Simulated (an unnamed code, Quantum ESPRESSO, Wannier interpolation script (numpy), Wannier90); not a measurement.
# Spin Hall response of 1T NiTe2 monolayer, part 2 of 3

How well does 1T NiTe2 monolayer turn a charge current into a spin current?

Quantum ESPRESSO and Wannier90; PBE, plane waves, spinors with spin–orbit coupling; Wannier interpolation.

So far. Step 4 (SCF on spinors): The run, held to time reversal, converged; its Fermi energy lies at 1.50 eV on this program's zero.

## Step 8: Wannier90

Level of this step: PBE plane-wave DFT on spinors with spin-orbit coupling, PseudoDojo norm-conserving fully relativistic potentials; Wannier functions (Wannier90).

Wannier90 first disentangles the subspace, then fixes the gauge.

Contents of w.win:

```
num_wann = 28
num_bands = 94
exclude_bands = 1-28
dis_win_max = 18.7
dis_froz_max = 4.34
dis_num_iter = 200
dis_conv_tol = 1e-7
dis_mix_ratio = 0.8
num_iter = 200
conv_tol = 1e-6
conv_window = 4
num_print_cycles = 50
guiding_centres = true
spinors = true
spn_formatted = true
write_u_matrices = true
begin projections
f=0.000000,0.000000,0.500000:s;d
f=0.333333,0.666667,0.584126:s;p
f=0.666667,0.333333,0.415874:s;p
end projections
begin unit_cell_cart
ang
 3.80260645 0.00000000 0.00000000
 -1.90130323 3.29315379 -0.00000000
 0.00000000 -0.00000000 16.02000000
end unit_cell_cart
begin atoms_frac
Ni 0.00000000 0.00000000 0.50000000
Te 0.33333333 0.66666667 0.58412607
Te 0.66666667 0.33333333 0.41587393
end atoms_frac
mp_grid = 4 4 1
begin kpoints
 0.0000000000 0.0000000000 0.0000000000
 0.0000000000 0.2500000000 0.0000000000
 0.0000000000 0.5000000000 0.0000000000
 ... (the rest of the uniform mesh)
end kpoints
```

Run with:

```
$ OMP_NUM_THREADS=1 mpirun -n 4 wannier90.x w > wannier90.out
```

Log:

```text
[excerpt: banners, tables of k-points and intermediate centres left out]
                                    SYSTEM
                                    ------
                              Lattice Vectors (Ang)
                    a_1     3.802606   0.000000   0.000000
                    a_2    -1.901303   3.293154  -0.000000
                    a_3     0.000000  -0.000000  16.020000
                   Unit Cell Volume:     200.61154  (Ang^3)
                        Reciprocal-Space Vectors (Ang^-1)
                    b_1     1.652336   0.953977   0.000000
                    b_2    -0.000000   1.907954   0.000000
                    b_3    -0.000000   0.000000   0.392209
 *----------------------------------------------------------------------------*
 |   Site       Fractional Coordinate          Cartesian Coordinate (Ang)     |
 +----------------------------------------------------------------------------+
 | ni   1   0.00000   0.00000   0.50000   |    0.00000   0.00000   8.01000    |
 | te   1   0.33333   0.66667   0.58413   |   -0.00000   2.19544   9.35770    |
 | te   2   0.66667   0.33333   0.41587   |    1.90130   1.09772   6.66230    |
 *----------------------------------------------------------------------------*
                                ------------
                                K-POINT GRID
                                ------------
             Grid size =  4 x  4 x  1      Total points =   16
 *---------------------------------- MAIN ------------------------------------*
 |  Number of Wannier Functions               :                28             |
 |  Number of Objective Wannier Functions     :                28             |
[... cut ...]
[... further iterations ...]
    100    -0.682E-03     0.0499111530       37.9318488447       1.66  <-- CONV
    150    -0.116E-03     0.0174541231       37.9147357878       1.84  <-- CONV
    200    -0.661E-04     0.0115853352       37.9087794448       2.02  <-- CONV
 Final State
  WF centre and spread    1  (  0.000001,  0.000002, -8.009987 )     2.21997764
  WF centre and spread    2  ( -0.000003, -0.000000,  8.009993 )     2.21997762
  WF centre and spread    3  (  0.000000,  0.000000, -8.010000 )     0.55150859
  WF centre and spread    4  ( -0.000000, -0.000000, -8.010000 )     0.55150859
  WF centre and spread    5  ( -0.000000,  0.000000, -8.010000 )     0.56464792
  WF centre and spread    6  (  0.000000,  0.000000, -8.010000 )     0.56464792
  WF centre and spread    7  (  0.000000, -0.000000, -8.010000 )     0.56485062
  WF centre and spread    8  ( -0.000000, -0.000000, -8.010000 )     0.56485062
  WF centre and spread    9  (  0.000000,  0.000000,  8.010000 )     0.56750739
  WF centre and spread   10  ( -0.000001,  0.000000,  8.010000 )     0.56750739
  WF centre and spread   11  ( -0.000000,  0.000000,  8.010000 )     0.56735845
  WF centre and spread   12  (  0.000001, -0.000000, -8.010000 )     0.56735845
  WF centre and spread   13  ( -0.471834,  2.543639, -6.887291 )     1.73750296
  WF centre and spread   14  ( -0.471764,  2.543735, -6.887295 )     1.73750250
  WF centre and spread   15  ( -0.000251,  2.195364, -6.028634 )     1.74864050
  WF centre and spread   16  ( -0.000255,  2.195363, -6.028634 )     1.74863985
  WF centre and spread   17  (  0.537560,  2.430064, -6.886891 )     1.73756025
  WF centre and spread   18  (  0.537609,  2.429956, -6.886888 )     1.73756044
  WF centre and spread   19  ( -0.065449,  1.612504, -6.887149 )     1.73556810
  WF centre and spread   20  ( -0.065565,  1.612516, -6.887151 )     1.73557247
  WF centre and spread   21  (  2.373137,  0.749510,  6.887293 )     1.73750105
  WF centre and spread   22  (  2.373207,  0.749607,  6.887289 )     1.73750153
  WF centre and spread   23  (  1.901556,  1.097791,  6.028634 )     1.74864046
  WF centre and spread   24  (  1.901552,  1.097791,  6.028634 )     1.74864110
  WF centre and spread   25  (  1.363740,  0.863091,  6.886889 )     1.73755878
  WF centre and spread   26  (  1.363789,  0.862983,  6.886892 )     1.73755863
  WF centre and spread   27  (  1.966755,  1.680652,  6.887152 )     1.73556700
  WF centre and spread   28  (  1.966638,  1.680664,  6.887150 )     1.73556260
  Sum of centres and spreads ( 15.210423, 26.345233,-32.039993 )    37.90877942
         Spreads (Ang^2)       Omega I      =    31.346152236
        ================       Omega D      =     0.023900387
                               Omega OD     =     6.538726822
    Final Spread (Ang^2)       Omega Total  =    37.908779445
 Writing checkpoint file w.chk... done
 *---------------------------------------------------------------------------*
 |                               PLOTTING                                    |
 *---------------------------------------------------------------------------*
 *===========================================================================*
 *===========================================================================*
 All done: wannier90 exiting
```

Numbers from this step:

```yaml
gauge_invariant_spread: 31.35 Å²
diagonal_spread: 0.02390 Å²
off_diagonal_spread: 6.539 Å²
total_spread: 37.91 Å²
```

## Step 9: Check of the interpolation

Before any sum the model is held against the path.

Contents of w.win:

```
(the same file with)
geninterp = true
```

Run with:

```
$ OMP_NUM_THREADS=1 postw90.x w > geninterp.out
```

Log:

```text
[excerpt: banners, tables of k-points and intermediate centres left out]
                                    SYSTEM
                                    ------
                              Lattice Vectors (Ang)
                    a_1     3.802606   0.000000   0.000000
                    a_2    -1.901303   3.293154  -0.000000
                    a_3     0.000000  -0.000000  16.020000
                   Unit Cell Volume:     200.61154  (Ang^3)
                        Reciprocal-Space Vectors (Ang^-1)
                    b_1     1.652336   0.953977   0.000000
                    b_2    -0.000000   1.907954   0.000000
                    b_3    -0.000000   0.000000   0.392209
 *----------------------------------------------------------------------------*
 |   Site       Fractional Coordinate          Cartesian Coordinate (Ang)     |
 +----------------------------------------------------------------------------+
 | ni   1   0.00000   0.00000   0.50000   |    0.00000   0.00000   8.01000    |
 | te   1   0.33333   0.66667   0.58413   |   -0.00000   2.19544   9.35770    |
 | te   2   0.66667   0.33333   0.41587   |    1.90130   1.09772   6.66230    |
 *----------------------------------------------------------------------------*
 *-------------------------------- POSTW90 -----------------------------------*
 |  Number of Wannier Functions               :                28             |
 |  Number of electrons per state             :                 1             |
 |  Scissor shift applied to conduction bands :             0.000             |
 |  Number of valence bands                   :       not defined             |
 |  Fermi energy (eV)                         :             0.000             |
 |  Output verbosity (1=low, 5=high)          :                 1             |
[... cut ...]
 *----------------------------------------------------------------------------*
 *----------------------------------------------------------------------------*
 *------------------------Generic Band Interpolation--------------------------*
 |  Compute Properties at given k-points      :                 T             |
 |  Calculate band gradients                  :                 F             |
 |  Write data into a single file             :                 T             |
 *----------------------------------------------------------------------------*
 *---------------------------------- K-MESH ----------------------------------*
 +----------------------------------------------------------------------------+
 |                    Distance to Nearest-Neighbour Shells                    |
 |                    ------------------------------------                    |
 |          Shell             Distance (Ang^-1)          Multiplicity         |
 |          -----             -----------------          ------------         |
 +----------------------------------------------------------------------------+
 | The b-vectors are chosen automatically                                     |
 | The following shells are used:                       1,  2                 |
 +----------------------------------------------------------------------------+
 |                        Shell   # Nearest-Neighbours                        |
 |                        -----   --------------------                        |
 |                          1               2                                 |
 |                          2               6                                 |
 +----------------------------------------------------------------------------+
 | Completeness relation is fully satisfied [Eq. (B1), PRB 56, 12847 (1997)]  |
 +----------------------------------------------------------------------------+
 |                  b_k Vectors (Ang^-1) and Weights (Ang^2)                  |
 |                  ----------------------------------------                  |
 |            No.         b_k(x)      b_k(y)      b_k(z)        w_b           |
 |            ---        --------------------------------     --------        |
 +----------------------------------------------------------------------------+
 |                           b_k Directions (Ang^-1)                          |
 |                           -----------------------                          |
 |            No.           x           y           z                         |
 |            ---        --------------------------------                     |
 +----------------------------------------------------------------------------+
 Reading restart information from file w.chk :
 written on   at 23:15:52 ... done
 *---------------------------------------------------------------------------*
 |                      Generic Band Interpolation routines                  |
 *---------------------------------------------------------------------------*
 |                                All done.                                  |
 *---------------------------------------------------------------------------*
 *===========================================================================*
 *===========================================================================*
 All done: postw90 exiting
```

Hardware: 1 MPI rank.

Wannier model against the run's bands. The electronic bands at the labelled points (eV, zero at the Fermi level; # counts the bands kept):

```tsv
point	#15	#16	#17	#18	#19	#20	#21	#22
Γ	0.03	0.03	0.57	0.57	1.14	1.14	1.63	1.63
M	-2.10	-2.10	-1.91	-1.91	0.56	0.56	1.21	1.21
K	-1.85	-1.85	-1.79	-1.79	0.18	0.18	0.29	0.29
Γ	0.03	0.03	0.57	0.57	1.14	1.14	1.63	1.63
```

The same for DFT:

```tsv
point	#15	#16	#17	#18	#19	#20	#21	#22
Γ	0.03	0.03	0.57	0.57	1.14	1.14	1.63	1.63
M	-2.10	-2.10	-1.91	-1.91	0.56	0.56	1.21	1.21
K	-1.83	-1.83	-1.76	-1.76	0.13	0.13	0.25	0.25
Γ	0.03	0.03	0.57	0.57	1.14	1.14	1.63	1.63
```

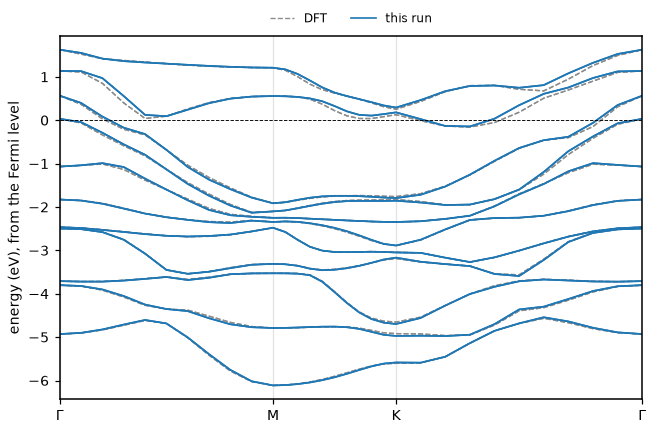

Electronic bands along the path; dashed: DFT.

Numbers from this step:

```
miss along the path near the Fermi energy, r.m.s.  : 0.0498 eV
miss along the path near the Fermi energy, largest : 0.1623 eV
```

## Step 10: Berry-phase sums

The spin Berry curvature peaks sharply where spin–orbit coupling splits states near the Fermi energy, so the sum is repeated on finer meshes, and a temperature smooths the occupation step.

A script takes Wannier90's subspace and gauge as they are, with no iterations of its own, and reads the exact spin matrices. Pairs of states closer than 0.02 eV are damped in the spin and orbital sums (the key broadening serves the optics alone). Meshes are rounded to multiples of the Wannier mesh, and the results are averaged over the point group, which imposes its zeros and equalities. The cell holds 16.0 Å along the normal, vacuum included. Logs give S/cm of that cell; tables and results give the sheet's conductance, and components with a current or field along the normal have no meaning.

Contents of berry.in:

```
seed = w
model = wannier90
reduce_mesh = true
fermi_energy = 1.49548
temperature = 100
threads = 4
electrons = 22
meshes = 48 48 1  104 104 1  160 160 1
outer_window = -12.11 18.7
frozen_window = -12.11 4.34
broadening = 0.2
```

Run with:

```
$ python berry.py berry.in
```

Log:

```text
Wannier interpolation of Berry-phase quantities

 bands 94, functions 28, k-points 16 (4 4 1), neighbours 8
 states in the outer window: 80 to 92; frozen: 26 to 26
 subspace: Omega_I = 31.3462 A^2 [...]; least singular value of the projections 4.34e-01; [...]; share on the trial orbitals 0.9430
 total spread 37.9088 A^2
   n      centre (A)                     spread (A^2)
   1    0.0000    0.0000    8.0100     2.2200
   2    0.0000    0.0000    8.0100     2.2200
   3    0.0000    0.0000    8.0100     0.5515
   4    0.0000    0.0000    8.0100     0.5515
   5    0.0000    0.0000    8.0100     0.5646
   6    0.0000    0.0000    8.0100     0.5646
[...]
sums are averaged over 24 operations of the point group (12 with time reversal)
 Fermi level of the model for 22 electrons at 100 K: 1.4427 eV (-53 meV from the typed one)
 model ready after 1 s

 anomalous Hall conductivity at the Fermi level (S/cm)
   mesh            T = 0: yz          zx          xy    |  T: yz          zx          xy       seconds   points summed
   48   48    1          0.0         0.0         0.0  |         0.0         0.0         0.0       0.8      2304
  104  104    1          0.0         0.0         0.0  |         0.0         0.0         0.0       0.4      1120
  160  160    1          0.0         0.0         0.0  |         0.0         0.0         0.0       0.9      2464
 mesh 48 48 1: spin Hall z:xy x:yz y:zx      56.7       8.2       9.8; orbital    -568.9    -105.2    -251.2; Nernst   0.000   0.000   0.000
 mesh 104 104 1: spin Hall z:xy x:yz y:zx      61.7       8.5      10.1; orbital    -544.7    -104.6    -243.9; Nernst   0.000   0.000   0.000
 mesh 160 160 1: spin Hall z:xy x:yz y:zx      64.1       8.5      10.1; orbital    -542.6    -104.6    -242.5; Nernst   0.000   0.000   0.000
 largest part removed by the averaging on the shifted mesh 48 48 1 (noise of model and mesh): ahc 0, shc 4, ohc 74

 at the Fermi level, T = 100 K: states below 21.999, density of states 1.735 /eV a cell
[...]
plasma energies xx yy zz (eV):    1.961    1.961    0.000
[...]
spin Hall conductivity ((hbar/e) S/cm); rows current, columns field
   x       -23.7        0.0        0.0
             0.0       23.7        8.5
             0.0      -10.1        0.0
   y         0.0       23.7       -8.5
            23.7        0.0        0.0
            10.1        0.0        0.0
   z         0.0       64.1        0.0
           -64.1        0.0        0.0
             0.0        0.0        0.0
 orbital (atom-centred) Hall conductivity ((hbar/e) S/cm); rows current, columns field
   x       -14.8        0.0        0.0
             0.0       14.8     -104.6
             0.0      242.5        0.0
   y         0.0       14.8      104.6
            14.8        0.0        0.0
          -242.5        0.0        0.0
   z         0.0     -542.6        0.0
           542.6        0.0        0.0
             0.0        0.0        0.0
[...]
done after 3 s
```

The job ended after 3.2 s (4 threads; peak memory 0.14 GiB).

Counting electrons on the dense mesh moves the Fermi energy by -53 meV from the typed one; the mesh and smearing of the self-consistent run and the miss of the model all enter. All sums of the script use the moved value.

The model follows the run's bands within 1.5 eV of the Fermi energy to 50 meV r.m.s. and 162 meV at worst, inside the 50 and 400 meV that were set as limits.

On the meshes from coarse to fine the spin Hall component z:xy at 100 K reads 0.234, 0.255 and 0.265 (hbar/e) e²/h. The last step changes it by about 4 %.

T = 100 K, mesh [160, 160, 1]. Table of spin Hall conductivity, z:xy by shift of the Fermi energy, zero at the neutral filling:

```tsv
shift of the Fermi energy (eV)	spin Hall conductivity, z:xy ((hbar/e) e²/h)
-1.50	-0.268
-1.25	0.126
-1.00	0.588
-0.75	0.935
-0.50	1.33
-0.25	0.735
0.00	0.265
0.25	0.88
0.50	0.293
0.75	1.99
1.00	1.04
1.25	0.867
1.50	0.167
```

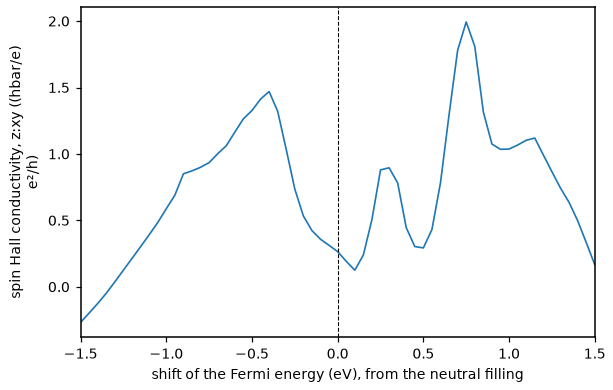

Spin Hall conductivity, z:xy against shift of the Fermi energy.

(Part 2 of 3 ends here.)

[Logs and program files are shortened in this print: banners, set-up blocks, solver, clock and traceback lines can be left out without a mark of their own.]

[Logs are printed without paths, hosts, clocks, repeated set-up lines and the standing remarks that a program may print on its own settings, such as how far it seeks lower states.]

[Hosts, paths, dates, database ids (printed as entryN), source tags and the programs' standing remarks are cut or masked in the printed files.]

[Where a cell is said to come from a database of computed structures, the database is the Materials Project.]

[Lattice constants of own cells that a recipe calls measured were typed without a cited source.]

[This study's Quantum ESPRESSO runs used version 7.5.]
